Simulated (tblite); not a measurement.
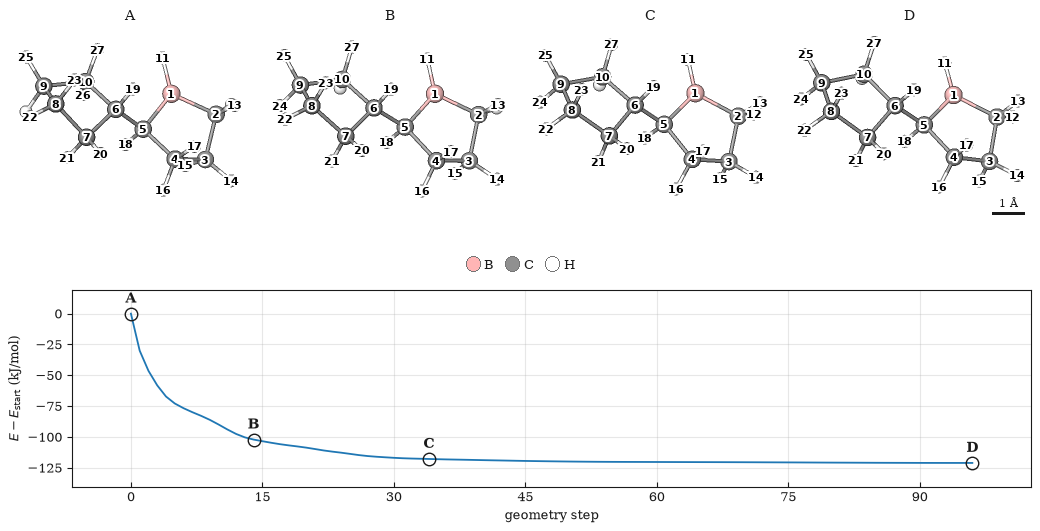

Frames of a relaxation of C$_{9}$H$_{17}$B, marked on the history of the run. The picture is a ball-and-stick view, seen at a tilt.

The calculation used GFN2-xTB geometry optimisation, gas phase in tblite. 

Q: Describe the path.

A: The largest move after the best rigid fit is that of H15, 0.72 Å. Largest moves by element: H 0.72 Å, B 0.28 Å, C 0.28 Å. Among the contacts that change: C4–C5 1.494 → 1.543 Å, C2–C3 1.498 → 1.537 Å, C4–H17 1.131 → 1.092 Å, C5–C6 1.494 → 1.532 Å. Bond angles that change, for instance: B1–C5–C6 107.7° → 118.5°, H22–C8–H23 116.0° → 108.4°, C5–C6–C10 105.8° → 113.3°. Among other motions, torsion angles change about C3–C4 by about 20°. After 96 geometry steps the energy has fallen by 121.1 kJ/mol. Cost: 0.92 s on 1 thread of Arm Neoverse V1 (shared host). From step 0 to 14: H15 moves most (0.40 Å), energy −102.1 kJ/mol. From step 14 to 34: H14 moves most (0.39 Å), energy −15.7 kJ/mol. From step 34 to 96: H atoms move most (0.27 Å), energy −3.22 kJ/mol.

```csv
step,"E − E(0), kJ/mol"
0,0.00
1,-30.03
2,-46.37
3,-58.15
4,-67.19
5,-72.84
6,-76.67
7,-79.89
8,-82.85
9,-86.12
10,-89.90
15,-103.44
19,-107.69
24,-112.76
28,-116.03
33,-117.66
37,-118.34
42,-119.04
46,-119.55
51,-120.00
55,-120.20
60,-120.30
64,-120.38
69,-120.47
73,-120.57
78,-120.73
82,-120.85
87,-120.97
91,-121.04
96,-121.07
```
